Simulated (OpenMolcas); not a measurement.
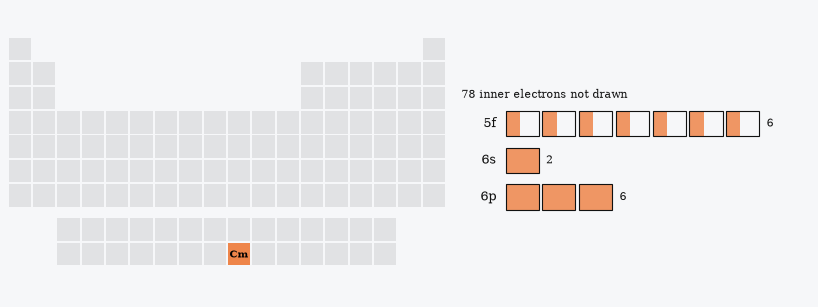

Left, the place of curium in the periodic table; right, the outer shells of the leading configuration of the lowest level: a box for each of the 2l + 1 orbitals, shaded by the share of the shell that is filled, with the electron count at the right.

# Multiconfigurational calculation for Cm⁴⁺ complex (part 1 of 2)

Cm⁴⁺ with 4 ligands (Cl; tetrahedron, 2.48 Å), with no charges around it. Computed at this level: state-averaged CASSCF, active space 6 electrons in the shell 5f, basis ANO-RCC-VDZP on the metal and ANO-RCC-VDZP on the ligands, DKH2 scalar Hamiltonian, spin-orbit coupling by RASSI with atomic mean-field integrals (OpenMolcas).

## Input
```
&GATEWAY
Coord
5

Cm 0.0 0.0 0.0
Cl 1.431829 1.431829 1.431829
Cl 1.431829 -1.431829 -1.431829
Cl -1.431829 1.431829 -1.431829
Cl -1.431829 -1.431829 1.431829
Basis=Cm.ANO-RCC-VDZP,Cl.ANO-RCC-VDZP
Group=NoSym
NoMove
AngMom=0.0 0.0 0.0
AMFI
RICD
&SEWARD
&RASSCF
FileOrb=start.orb
Symmetry=1
Spin=7
nActEl=6 0 0
Inactive=79
Ras2=7
CIRoot=7 7 1
SDav=7
CIMx=300
Iter=150 100
PrWF=0.3
OrbListing=Nothing
MaxOrb=0
LevShft=1.0
>>> COPY $Project.JobIph JOB001
&RASSCF
FileOrb=start.orb
Symmetry=1
Spin=5
nActEl=6 0 0
Inactive=79
Ras2=7
CIRoot=140 140 1
SDav=140
CIMx=300
Iter=150 100
PrWF=0.3
OrbListing=Nothing
MaxOrb=0
CIOnly
LevShft=1.0
>>> COPY $Project.JobIph JOB002
&RASSCF
FileOrb=start.orb
Symmetry=1
Spin=3
nActEl=6 0 0
Inactive=79
Ras2=7
CIRoot=162 162 1
SDav=588
CIMx=300
Iter=150 100
PrWF=0.3
OrbListing=Nothing
MaxOrb=0
CIOnly
LevShft=1.0
>>> COPY $Project.JobIph JOB003
&RASSCF
FileOrb=start.orb
Symmetry=1
Spin=1
nActEl=6 0 0
Inactive=79
Ras2=7
CIRoot=162 162 1
SDav=490
CIMx=300
Iter=150 100
PrWF=0.3
OrbListing=Nothing
MaxOrb=0
CIOnly
LevShft=1.0
>>> COPY $Project.JobIph JOB004
&RASSI
NrOfJobIphs=3 7 91 71
1 2 3 4 5 6 7
1 2 3 4 5 6 7 8 9 10 11 12 13 14 15 16 17 18 19 20 21 22 23 24 25 26 27
28 29 30 31 32 33 34 35 36 37 38 39 40 41 42 43 44 45 46 47 48 49 50 51
52 53 54 55 56 57 58 59 60 61 62 63 64 65 66 67 68 69 70 71 72 73 74 75
76 77 78 79 80 81 82 83 84 85 86 87 88 89 90 91
1 2 3 4 5 6 7 8 9 10 11 12 13 14 15 16 17 18 19 20 21 22 23 24 25 26 27
28 29 30 31 32 33 34 35 36 37 38 39 40 41 42 43 44 45 46 47 48 49 50 51
52 53 54 55 56 57 58 59 60 61 62 63 64 65 66 67 68 69 70 71
IphNames
JOB001
JOB002
JOB003
EJob
SpinOrbit
DIPRint=1.0
SOCoupling=1000.0
Subsets=2
Property=9
'ANGMOM' 1 'ANGMOM' 2 'ANGMOM' 3 'MLTPL  1' 1 'MLTPL  1' 2 'MLTPL  1' 3
'AMFI' 1 'AMFI' 2 'AMFI' 3
SOProperty=3
'ANGMOM' 1 'ANGMOM' 2 'ANGMOM' 3
```

The file start.orb holds starting orbitals from an earlier step. A driver script formed the levels outside the program, from RASSI's spin-orbit matrix and the active-space energies, averaged over the components of each term or state.

Launched with:
```bash
OMP_NUM_THREADS=1 MOLCAS_MEM=2457 MOLCAS_PROJECT=a pymolcas a.inp > a.log  # once for each step of the input, in one work folder
```

## Log (extracts)
```
--- SEWARD ---
Basis set label: CM.ANO-RCC...8S7P5D3F1G.

      Electronic valence basis set:
      ------------------
      Associated Effective Charge  96.000000 au
      Associated Actual Charge     96.000000 au
      Nuclear Model: Point charge

      Shell  nPrim  nBasis  Cartesian Spherical Contaminant
         s      26       8        X
         p      23       7        X
         d      17       5                 X
         f      13       3                 X
         g       5       1                 X
                  Relativistic Douglas-Kroll-Hess integrals:
                    - DKH order of Hamiltonian: 2
                    - DKH order of Properties : 0
                  Atomic mean-field integrals
--- RASSCF ---
Wave function specifications:
      -----------------------------

      Number of closed shell electrons         158
      Number of electrons in active shells       6
      Max number of holes in RAS1 space          0
      Max nr of electrons in RAS3 space          0
      Number of inactive orbitals               79
      Number of active orbitals                  7
      Number of secondary orbitals              70
      Spin quantum number                      3.0
      State symmetry                             1
Orbital specifications:
      -----------------------

      Symmetry species                           1
                                                 a
      Frozen orbitals                            0
      Inactive orbitals                         79
      Active orbitals                            7
      RAS1 orbitals                              0
      RAS2 orbitals                              7
      RAS3 orbitals                              0
      Secondary orbitals                        70
      Deleted orbitals                           0
      Number of basis functions                156
      Number of CSFs                             7
      Number of root(s) required                 7
      Iter CI   SX   CI       RASSCF       Energy    max ROT     max BLB   max BLB  Level Ln srch  Step   QN
          iter iter root      energy       change     param      element    value   shift minimum  type update
 Nr of preliminary CI iterations:   1
      Total energies have been shifted. Add               -33000.00 au
        1   1    9    0   -34.22545152    0.00E+00  -5.29E-02   40 108 1  3.26E-01*  1.46   0.00    SX    NO
        2   1    9    0   -34.79338977   -5.68E-01*  3.17E-02   66  97 1  1.07E-01*  1.10   0.00    SX    NO
        3   1    9    0   -35.00142510   -2.08E-01*  2.27E-02   66  97 1  7.08E-02*  0.96   0.00    SX    NO
        4   1    9    0   -35.07596925   -7.45E-02*  1.39E-02   66  97 1  4.16E-02*  0.88   0.00    SX    NO
        5   1    9    0   -35.10229542   -2.63E-02*  1.44E-02   66  97 1  2.38E-02*  0.85   2.23    LS   YES
        6   1    9    0   -35.11398300   -1.17E-02*  5.22E-03   43 111 1 -1.16E-02*  0.81   1.20    QN   YES
        7   1    8    0   -35.11698904   -3.01E-03*  2.83E-03   35 112 1 -4.73E-03*  0.81   1.56    LS   YES
        8   1    9    0   -35.11743500   -4.46E-04* -1.78E-03   43 120 1 -5.75E-03*  0.81   1.04    QN   YES
        9   1    8    0   -35.11780934   -3.74E-04*  8.91E-04   73 148 1 -2.64E-03*  0.81   1.50    QN   YES
       10   1    7    0   -35.11792396   -1.15E-04*  3.77E-04   43 111 1  6.74E-04*  0.81   1.20    QN   YES
       11   1    7    0   -35.11794148   -1.75E-05*  2.73E-04   42 119 1  4.49E-04*  0.81   1.38    QN   YES
       12   1    7    0   -35.11794643   -4.95E-06* -9.22E-05   73 148 1  2.61E-04*  0.81   1.32    QN   YES
       13   1    6    0   -35.11794757   -1.14E-06* -5.68E-05   52 117 1 -8.47E-05   0.81   1.41    QN   YES
       14   1    6    0   -35.11794787   -3.09E-07*  2.64E-05   73 148 1 -4.68E-05   0.81   1.35    QN   YES
       15   1    5    0   -35.11794795   -7.51E-08* -1.89E-05   73 148 1 -4.08E-05   0.81   1.43    QN   YES
       16   1    5    0   -35.11794797   -2.04E-08* -5.51E-06   46 121 1 -1.22E-05   0.81   1.28    QN   YES
       17   1    5    0   -35.11794797   -3.38E-09   3.60E-06   52 108 1  5.04E-06   0.81   2.50    QN   YES
      Convergence after 17 iterations
       18   1    5    0   -35.11794797   -1.08E-09   3.60E-06   73 148 1  4.24E-06   0.81   2.50    QN   YES
      Natural orbitals and occupation numbers for root  1
      sym 1:   1.000000   0.000000   1.000000   1.000000   1.000000   1.000000   1.000000
      Natural orbitals and occupation numbers for root  2
      sym 1:   1.000000   1.000000   1.000000   1.000000   1.000000   0.000000   1.000000
      Natural orbitals and occupation numbers for root  3
      sym 1:   1.000000   0.000000   1.000000   1.000000   1.000000   1.000000   1.000000
::    RASSCF root number  1 Total energy: -33035.12160853
::    RASSCF root number  2 Total energy: -33035.11800927
::    RASSCF root number  3 Total energy: -33035.11800927
::    RASSCF root number  4 Total energy: -33035.11800927
::    RASSCF root number  5 Total energy: -33035.11666649
::    RASSCF root number  6 Total energy: -33035.11666649
::    RASSCF root number  7 Total energy: -33035.11666649
--- RASSCF ---
Wave function specifications:
      -----------------------------

      Number of closed shell electrons         158
      Number of electrons in active shells       6
      Max number of holes in RAS1 space          0
      Max nr of electrons in RAS3 space          0
      Number of inactive orbitals               79
      Number of active orbitals                  7
      Number of secondary orbitals              70
      Spin quantum number                      2.0
      State symmetry                             1
Orbital specifications:
      -----------------------

      Symmetry species                           1
                                                 a
      Frozen orbitals                            0
      Inactive orbitals                         79
      Active orbitals                            7
      RAS1 orbitals                              0
      RAS2 orbitals                              7
      RAS3 orbitals                              0
      Secondary orbitals                        70
      Deleted orbitals                           0
      Number of basis functions                156
      Number of CSFs                           140
      Number of root(s) required               140
      Iter CI   SX   CI       RASSCF       Energy    max ROT     max BLB   max BLB  Level Ln srch  Step   QN
          iter iter root      energy       change     param      element    value   shift minimum  type update
 Nr of preliminary CI iterations:   1
        1   1    0    0-33034.94785570    0.00E+00   0.00E+00   83 104 1 -1.26E-02*  0.00   0.00    SX    NO
      Natural orbitals and occupation numbers for root  1
      sym 1:   0.805823   0.767803   0.942785   0.951881   0.862584   0.868332   0.800792
      Natural orbitals and occupation numbers for root  2
      sym 1:   0.938071   0.767803   0.801452   0.797187   0.875351   0.870731   0.949404
      Natural orbitals and occupation numbers for root  3
      sym 1:   0.885986   0.931882   0.822835   0.932584   0.791972   0.760755   0.873985
::    RASSCF root number  1 Total energy: -33035.03088803
::    RASSCF root number  2 Total energy: -33035.03088803
::    RASSCF root number  3 Total energy: -33035.02965600
::    RASSCF root number  4 Total energy: -33035.02965600
::    RASSCF root number  5 Total energy: -33035.02965600
::    RASSCF root number  6 Total energy: -33035.02176128
::    RASSCF root number  7 Total energy: -33035.02174768
::    RASSCF root number  8 Total energy: -33035.02174768
::    RASSCF root number  9 Total energy: -33035.02174768
::    RASSCF root number 10 Total energy: -33035.02173894
::    RASSCF root number 11 Total energy: -33035.02173894
::    RASSCF root number 12 Total energy: -33035.01922644
::    RASSCF root number 13 Total energy: -33035.01922644
::    RASSCF root number 14 Total energy: -33035.01922644
::    RASSCF root number 15 Total energy: -33035.01869670
::    RASSCF root number 16 Total energy: -33035.01869670
::    RASSCF root number 17 Total energy: -33035.01869670
::    RASSCF root number 18 Total energy: -33035.01792304
::    RASSCF root number 19 Total energy: -33035.01792304
::    RASSCF root number 20 Total energy: -33035.01774913
::    RASSCF root number 21 Total energy: -33035.01774913
::    RASSCF root number 22 Total energy: -33035.01774913
::    RASSCF root number 23 Total energy: -33035.01544233
::    RASSCF root number 24 Total energy: -33035.01544233
::    RASSCF root number 25 Total energy: -33035.01544233
::    RASSCF root number 26 Total energy: -33035.01421497
::    RASSCF root number 27 Total energy: -33035.01421497
::    RASSCF root number 28 Total energy: -33035.01373383
::    RASSCF root number 29 Total energy: -33035.01373383
::    RASSCF root number 30 Total energy: -33035.01373383
--- RASSCF ---
Wave function specifications:
      -----------------------------

      Number of closed shell electrons         158
      Number of electrons in active shells       6
      Max number of holes in RAS1 space          0
      Max nr of electrons in RAS3 space          0
      Number of inactive orbitals               79
      Number of active orbitals                  7
      Number of secondary orbitals              70
      Spin quantum number                      1.0
      State symmetry                             1
Orbital specifications:
      -----------------------

      Symmetry species                           1
                                                 a
      Frozen orbitals                            0
      Inactive orbitals                         79
      Active orbitals                            7
      RAS1 orbitals                              0
      RAS2 orbitals                              7
      RAS3 orbitals                              0
      Secondary orbitals                        70
      Deleted orbitals                           0
      Number of basis functions                156
      Number of CSFs                           588
      Number of root(s) required               162
      Iter CI   SX   CI       RASSCF       Energy    max ROT     max BLB   max BLB  Level Ln srch  Step   QN
          iter iter root      energy       change     param      element    value   shift minimum  type update
 Nr of preliminary CI iterations:   1
        1   1    0    0-33034.93865506    0.00E+00   0.00E+00   83 104 1 -1.45E-02*  0.00   0.00    SX    NO
      Natural orbitals and occupation numbers for root  1
      sym 1:   0.879644   0.781251   0.894466   0.891324   0.856645   0.876800   0.819871
      Natural orbitals and occupation numbers for root  2
      sym 1:   0.881552   0.781027   0.893502   0.824023   0.897307   0.850941   0.871647
      Natural orbitals and occupation numbers for root  3
      sym 1:   0.819428   0.781164   0.876917   0.858324   0.888420   0.897131   0.878617
::    RASSCF root number  1 Total energy: -33034.95687153
::    RASSCF root number  2 Total energy: -33034.95687153
::    RASSCF root number  3 Total energy: -33034.95687153
::    RASSCF root number  4 Total energy: -33034.95622255
::    RASSCF root number  5 Total energy: -33034.95622255
::    RASSCF root number  6 Total energy: -33034.95622255
::    RASSCF root number  7 Total energy: -33034.95614714
::    RASSCF root number  8 Total energy: -33034.95614714
::    RASSCF root number  9 Total energy: -33034.95603734
::    RASSCF root number 10 Total energy: -33034.95603734
::    RASSCF root number 11 Total energy: -33034.95603734
::    RASSCF root number 12 Total energy: -33034.95592155
::    RASSCF root number 13 Total energy: -33034.95592155
::    RASSCF root number 14 Total energy: -33034.95592155
::    RASSCF root number 15 Total energy: -33034.95559121
::    RASSCF root number 16 Total energy: -33034.95515726
::    RASSCF root number 17 Total energy: -33034.95515726
::    RASSCF root number 18 Total energy: -33034.95515726
::    RASSCF root number 19 Total energy: -33034.95507510
::    RASSCF root number 20 Total energy: -33034.95507510
::    RASSCF root number 21 Total energy: -33034.95423731
::    RASSCF root number 22 Total energy: -33034.95423731
::    RASSCF root number 23 Total energy: -33034.95423731
::    RASSCF root number 24 Total energy: -33034.95420244
::    RASSCF root number 25 Total energy: -33034.95420244
::    RASSCF root number 26 Total energy: -33034.95420244
::    RASSCF root number 27 Total energy: -33034.95215780
::    RASSCF root number 28 Total energy: -33034.95215780
::    RASSCF root number 29 Total energy: -33034.95215780
::    RASSCF root number 30 Total energy: -33034.95207801
--- RASSCF ---
Wave function specifications:
      -----------------------------

      Number of closed shell electrons         158
      Number of electrons in active shells       6
      Max number of holes in RAS1 space          0
      Max nr of electrons in RAS3 space          0
      Number of inactive orbitals               79
      Number of active orbitals                  7
      Number of secondary orbitals              70
      Spin quantum number                      0.0
      State symmetry                             1
Orbital specifications:
      -----------------------

      Symmetry species                           1
                                                 a
      Frozen orbitals                            0
      Inactive orbitals                         79
      Active orbitals                            7
      RAS1 orbitals                              0
      RAS2 orbitals                              7
      RAS3 orbitals                              0
      Secondary orbitals                        70
      Deleted orbitals                           0
      Number of basis functions                156
      Number of CSFs                           490
      Number of root(s) required               162
      Iter CI   SX   CI       RASSCF       Energy    max ROT     max BLB   max BLB  Level Ln srch  Step   QN
          iter iter root      energy       change     param      element    value   shift minimum  type update
 Nr of preliminary CI iterations:   1
        1   1    0    0-33034.89805852    0.00E+00   0.00E+00   83 104 1 -1.75E-02*  0.00   0.00    SX    NO
      Natural orbitals and occupation numbers for root  1
      sym 1:   0.910114   0.381723   0.962646   0.910113   0.962646   0.962646   0.910113
      Natural orbitals and occupation numbers for root  2
      sym 1:   1.077657   0.252082   0.945137   1.006160   0.994022   0.992075   0.732868
      Natural orbitals and occupation numbers for root  3
      sym 1:   0.969296   0.340857   1.000293   0.843849   0.994175   0.958622   0.892909
::    RASSCF root number  1 Total energy: -33034.92431608
::    RASSCF root number  2 Total energy: -33034.92430448
::    RASSCF root number  3 Total energy: -33034.92430448
::    RASSCF root number  4 Total energy: -33034.92430448
::    RASSCF root number  5 Total energy: -33034.92429347
::    RASSCF root number  6 Total energy: -33034.92429347
::    RASSCF root number  7 Total energy: -33034.92429347
::    RASSCF root number  8 Total energy: -33034.92428183
::    RASSCF root number  9 Total energy: -33034.92417625
::    RASSCF root number 10 Total energy: -33034.92323697
::    RASSCF root number 11 Total energy: -33034.92323697
::    RASSCF root number 12 Total energy: -33034.92323697
::    RASSCF root number 13 Total energy: -33034.92317115
::    RASSCF root number 14 Total energy: -33034.92317115
::    RASSCF root number 15 Total energy: -33034.92297688
::    RASSCF root number 16 Total energy: -33034.92297688
::    RASSCF root number 17 Total energy: -33034.92297688
::    RASSCF root number 18 Total energy: -33034.92271473
::    RASSCF root number 19 Total energy: -33034.92271473
::    RASSCF root number 20 Total energy: -33034.92271473
::    RASSCF root number 21 Total energy: -33034.92221619
::    RASSCF root number 22 Total energy: -33034.92221619
::    RASSCF root number 23 Total energy: -33034.92218921
::    RASSCF root number 24 Total energy: -33034.92218921
::    RASSCF root number 25 Total energy: -33034.92218921
::    RASSCF root number 26 Total energy: -33034.92214572
::    RASSCF root number 27 Total energy: -33034.91832043
::    RASSCF root number 28 Total energy: -33034.91819653
::    RASSCF root number 29 Total energy: -33034.91819653
::    RASSCF root number 30 Total energy: -33034.91819653
```

(Continued in part 2.) Outcome of the run: converged.

Time and hardware: the OpenMolcas run behind this (5 atoms in its input) took 3.8 min of wall time on one thread of Arm Neoverse V1. The host was shared, so the time is rough.
